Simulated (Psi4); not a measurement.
# Single-point calculation, with input and output: GaClF

System: GaClF, multiplicity 2.
Method: MP2/cc-pVDZ-DK, UHF, sfX2C (Psi4 1.11).

The geometry comes from this level: PBE0-D4/def2-TZVP.

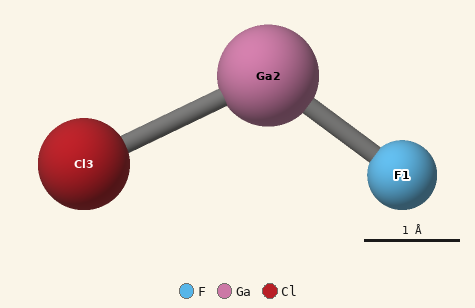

*The structure as given in the input (ball-and-stick view, seen on its broad side; atoms are numbered from 1 in the order of the input). Sticks mark near contacts.*

Bond lengths as drawn: Cl–Ga 2.16 Å and F–Ga 1.76 Å.

Input (job.dat):
```
memory 1600 mb

molecule geom {
  0 2
  F     -1.421100     0.295900    -0.754800
  Ga     0.066400     0.649600     0.112200
  Cl     1.343900    -1.010300     0.629300
  symmetry c1
}

set {
  basis cc-pVDZ-DK
  reference uhf
  puream true
  scf_type df
  num_frozen_docc 15
  maxiter 100
  df_basis_scf def2-universal-jkfit
  relativistic x2c
}

E = energy("mp2")
```

Run on 1 thread of Intel Xeon @ 2.50GHz (Skylake/Cascade Lake), 16 GiB of memory available, shared host.

Launched with:
```bash
psi4 job.dat job.out -n 1
```

Output:
```
Psi4 1.11 release

Relativistic analytic gradients are not implemented yet, re-routing to finite differences.

   => Loading Basis Set <=

    Name: CC-PVDZ-DK
    Role: ORBITAL
    Keyword: BASIS

         ---------------------------------------------------------
                                   SCF
                              UHF Reference
                        1 Threads,   1525 MiB Core
         ---------------------------------------------------------

  ==> Geometry <==

    Molecular point group: c1
    Full point group: Cs

    Geometry (in Angstrom), charge = 0, multiplicity = 2:

       Center              X                  Y                   Z               Mass
    ------------   -----------------  -----------------  -----------------  -----------------
         F           -1.844475580507     0.174186762926    -0.000000000000    18.998403162730
         GA          -0.123120929942     0.529696406929    -0.000000000000    68.925573500000
         CL           1.244772649655    -1.138696180233     0.000000000000    34.968852682000

  Running in c1 symmetry.

  Rotational constants: A =      0.63638  B =      0.10627  C =      0.09106 [cm^-1]
  Rotational constants: A =  19078.12837  B =   3185.91776  C =   2730.02255 [MHz]
  Nuclear repulsion =  237.378679053417585

  Charge       = 0
  Multiplicity = 2
  Electrons    = 57
  Nalpha       = 29
  Nbeta        = 28

  ==> Algorithm <==

  SCF Algorithm Type is DF.
  DIIS enabled.
  MOM disabled.
  Fractional occupation disabled.
  Guess Type is SAD.
  Energy threshold   = 1.00e-08
  Density threshold  = 1.00e-08
  Integral threshold = 1.00e-12

  ==> Primary Basis <==

  Basis Set: CC-PVDZ-DK
    Blend: CC-PVDZ-DK
    Number of shells: 25
    Number of basis functions: 59
    Number of Cartesian functions: 63
    Spherical Harmonics?: true
    Max angular momentum: 2

   => Loading Basis Set <=

    Name: DEF2-UNIVERSAL-JKFIT
    Role: JKFIT
    Keyword: DF_BASIS_SCF

   => Loading Basis Set <=

    Name: (CC-PVDZ-DK AUX)
    Role: DECON
    Keyword: BASIS_RELATIVISTIC

  ==> Integral Setup <==

  DFHelper Memory: AOs need 0.015 GiB; user supplied 1.118 GiB.
  SCF_SUBTYPE=INCORE selected. In-core MEM_DF algorithm will be used.
  Using in-core AOs.

  ==> MemDFJK: Density-Fitted J/K Matrices <==

    J tasked:                   Yes
    K tasked:                   Yes
    wK tasked:                   No
    Memory [MiB]:              1144
    Algorithm:                 Core
    Schwarz Cutoff:           1E-12
    Mask sparsity (%):       0.0000
    Fitting Condition:        1E-10

   => Auxiliary Basis Set <=

  Basis Set: DEF2-UNIVERSAL-JKFIT
    Blend: DEF2-UNIVERSAL-JKFIT
    Number of shells: 123
    Number of basis functions: 471
    Number of Cartesian functions: 619
    Spherical Harmonics?: true
    Max angular momentum: 5

 OEINTS: Using relativistic (X2C) overlap, kinetic, and potential integrals.
         ------------------------------------------------------------
         Spin-Free X2C Integrals at the One-Electron Level (SFX2C-1e)
         ------------------------------------------------------------

  ==> X2C Options <==

    Computational Basis: CC-PVDZ-DK
    X2C Basis: (CC-PVDZ-DK AUX)
    The X2C Hamiltonian will be computed in the X2C Basis

    Comparing only 59 out of 144 elements of H_Dirac

    The 1-norm of |H_X2C - H_Dirac| is: 443.404910469227

    WARNING: The X2C and Dirac Hamiltonians have substatially different eigenvalues!
             This is probably caused by the recontraction of the basis set.

  Minimum eigenvalue in the overlap matrix is 2.9343634558E-02.
  Reciprocal condition number of the overlap matrix is 1.0297630776E-02.
    Using symmetric orthogonalization.

  ==> Pre-Iterations <==

  SCF Guess: Superposition of Atomic Densities via on-the-fly atomic UHF (no occupation information).

   -------------------------
    Irrep   Nso     Nmo
   -------------------------
     A         59      59
   -------------------------
    Total      59      59
   -------------------------

  ==> Iterations <==

                           Total Energy        Delta E     RMS |[F,P]|

   @DF-UHF iter SAD: -2497.69335975285776   -2.49769e+03   0.00000e+00
   @DF-UHF iter   1: -2502.08231991105322   -4.38896e+00   1.64243e-02 DIIS/ADIIS
   @DF-UHF iter   2: -2502.56717692751317   -4.84857e-01   5.86597e-03 DIIS/ADIIS
   @DF-UHF iter   3: -2502.62492848101601   -5.77516e-02   8.84049e-04 DIIS/ADIIS
   @DF-UHF iter   4: -2502.62826378940281   -3.33531e-03   3.98358e-04 DIIS/ADIIS
   @DF-UHF iter   5: -2502.62913570812361   -8.71919e-04   1.99710e-04 DIIS/ADIIS
   @DF-UHF iter   6: -2502.62944444008372   -3.08732e-04   9.97564e-05 DIIS
   @DF-UHF iter   7: -2502.62955278767140   -1.08348e-04   4.01830e-05 DIIS
   @DF-UHF iter   8: -2502.62956918851114   -1.64008e-05   1.13405e-05 DIIS
   @DF-UHF iter   9: -2502.62957021769898   -1.02919e-06   3.47698e-06 DIIS
   @DF-UHF iter  10: -2502.62957030560301   -8.79040e-08   1.21434e-06 DIIS
   @DF-UHF iter  11: -2502.62957031670294   -1.10999e-08   4.86963e-07 DIIS
   @DF-UHF iter  12: -2502.62957031873202   -2.02908e-09   1.77302e-07 DIIS
   @DF-UHF iter  13: -2502.62957031900260   -2.70575e-10   4.55000e-08 DIIS
   @DF-UHF iter  14: -2502.62957031901715   -1.45519e-11   1.36814e-08 DIIS
   @DF-UHF iter  15: -2502.62957031901897   -1.81899e-12   4.96475e-09 DIIS
  Energy and wave function converged.

  ==> Post-Iterations <==

   @Spin Contamination Metric:   7.183279297E-03
   @S^2 Expected:                7.500000000E-01
   @S^2 Observed:                7.571832793E-01
   @S   Expected:                5.000000000E-01
   @S   Observed:                5.000000000E-01

    Orbital Energies [Eh]
    ---------------------

    Alpha Occupied:

       1A   -383.761426     2A   -105.206039     3A    -49.356381
       4A    -42.816692     5A    -42.815888     6A    -42.814481
       7A    -26.283281     8A    -10.625251     9A     -8.030036
      10A     -8.023935    11A     -8.023916    12A     -6.658571
      13A     -4.608205    14A     -4.606333    15A     -4.602790
      16A     -1.542487    17A     -1.251179    18A     -1.244312
      19A     -1.243615    20A     -1.242201    21A     -1.237589
      22A     -1.092250    23A     -0.679365    24A     -0.613271
      25A     -0.605023    26A     -0.562097    27A     -0.474373
      28A     -0.473852    29A     -0.377907

    Alpha Virtual:

      30A      0.027752    31A      0.126207    32A      0.130784
      33A      0.254149    34A      0.328257    35A      0.346832
      36A      0.402752    37A      0.441757    38A      0.461183
      39A      0.498370    40A      0.536712    41A      0.643819
      42A      0.792203    43A      0.796065    44A      0.885041
      45A      0.992156    46A      0.994512    47A      1.005837
      48A      1.093202    49A      1.108605    50A      1.434765
      51A      1.602967    52A      1.638957    53A      1.647379
      54A      2.527019    55A      4.025135    56A      4.026934
      57A      4.037748    58A      4.048399    59A      4.114175

    Beta Occupied:

       1A   -383.758816     2A   -105.203781     3A    -49.353443
       4A    -42.815957     5A    -42.813711     6A    -42.813011
       7A    -26.277758     8A    -10.622778     9A     -8.022894
      10A     -8.022779    11A     -8.020744    12A     -6.650455
      13A     -4.604215    14A     -4.602256    15A     -4.598391
      16A     -1.525908    17A     -1.246384    18A     -1.241622
      19A     -1.239325    20A     -1.237419    21A     -1.232805
      22A     -1.073756    23A     -0.641457    24A     -0.601699
      25A     -0.598764    26A     -0.518612    27A     -0.470667
      28A     -0.467103

    Beta Virtual:

      29A     -0.016991    30A      0.065722    31A      0.144715
      32A      0.159798    33A      0.288488    34A      0.348362
      35A      0.387167    36A      0.436772    37A      0.476156
      38A      0.488801    39A      0.512267    40A      0.558897
      41A      0.666955    42A      0.796944    43A      0.802718
      44A      0.903118    45A      0.995079    46A      0.998876
      47A      1.017966    48A      1.106275    49A      1.124770
      50A      1.444599    51A      1.606128    52A      1.645478
      53A      1.662282    54A      2.537033    55A      4.027629
      56A      4.029150    57A      4.048317    58A      4.060968
      59A      4.127263

    Final Occupation by Irrep:
              A
    DOCC [    28 ]
    SOCC [     1 ]
    NA   [    29 ]
    NB   [    28 ]

  @DF-UHF Final Energy: -2502.62957031901897

   => Energetics <=

    Nuclear Repulsion Energy =            237.3786790534175850
    One-Electron Energy =               -3958.8672399733477505
    Two-Electron Energy =                1218.8589906009110564
    Total Energy =                      -2502.6295703190189670

  UHF NO Occupations:
  HONO-2 :   27  A 1.9992653
  HONO-1 :   28  A 1.9976215
  HONO-0 :   29  A 1.0000000
  LUNO+0 :   30  A 0.0023785
  LUNO+1 :   31  A 0.0007347
  LUNO+2 :   32  A 0.0002794
  LUNO+3 :   33  A 0.0000768

Computation Completed

Properties will be evaluated at   0.000000,   0.000000,   0.000000 [a0]

Properties computed using the SCF density matrix

 Multipole Moments:

 ------------------------------------------------------------------------------------
     Multipole            Electronic (a.u.)      Nuclear  (a.u.)        Total (a.u.)
 ------------------------------------------------------------------------------------

 L = 1.  Multiply by 2.5417464519 to convert [e a0] to [Debye]
 Dipole X            :         -0.9328431            1.4061565            0.4733134
 Dipole Y            :          3.5054186           -2.5881039            0.9173148
 Dipole Z            :          0.0000000            0.0000000            0.0000000
 Magnitude           :                                                    1.0322267

 ------------------------------------------------------------------------------------

	total time  =          3 seconds =       0.05 minutes

  //>>>>>>>>>>>>>>>>>>>>>>>>>>>>>>>>>>>//
  //               DFMP2               //
  //<<<<<<<<<<<<<<<<<<<<<<<<<<<<<<<<<<<//

   => Loading Basis Set <=

    Name: (CC-PVDZ-DK AUX)
    Role: RIFIT
    Keyword: DF_BASIS_MP2

	 --------------------------------------------------------
	                          DF-MP2
	      2nd-Order Density-Fitted Moller-Plesset Theory
	              UMP2 Wavefunction,   1 Threads

	 --------------------------------------------------------

	 --------------------------------------------------------
	                 NBF =    59, NAUX =   606
	 --------------------------------------------------------
	   CLASS    FOCC     OCC    AOCC    AVIR     VIR    FVIR
	   ALPHA      15      29      14      30      30       0
	    BETA      15      28      13      31      31       0
	 --------------------------------------------------------

	-----------------------------------------------------------
	 ==================> DF-MP2 Energies <====================
	-----------------------------------------------------------
	 Reference Energy          =   -2502.6295703190189670 [Eh]
	 Singles Energy            =      -0.0000000000000000 [Eh]
	 Same-Spin Energy          =      -0.1080147371014947 [Eh]
	 Opposite-Spin Energy      =      -0.2762788842500414 [Eh]
	 Correlation Energy        =      -0.3842936213515361 [Eh]
	 Total Energy              =   -2503.0138639403703564 [Eh]
	-----------------------------------------------------------
	 ================> DF-SCS-MP2 Energies <==================
	-----------------------------------------------------------
	 SCS Same-Spin Scale       =       0.3333333333333333 [-]
	 SCS Opposite-Spin Scale   =       1.2000000000000000 [-]
	 SCS Same-Spin Energy      =      -0.0360049123671649 [Eh]
	 SCS Opposite-Spin Energy  =      -0.3315346611000497 [Eh]
	 SCS Correlation Energy    =      -0.3675395734672146 [Eh]
	 SCS Total Energy          =   -2502.9971098924861508 [Eh]
	-----------------------------------------------------------

	total time  =          1 seconds =       0.02 minutes

    Psi4 run time: 0:00:04.02
```

Summary:

| quantity | value |
| --- | --- |
| outcome | converged |
| total energy | −2503.013864 hartree |
| SCF energy | −2502.629570 hartree |
| MP2 energy | −2503.013864 hartree |
| correlation energy | −0.384294 hartree |
| basis functions | 59 |
| ⟨S²⟩ | 0.757 |
| wall time | 5.4 s |
| peak memory | 0.29 GiB |
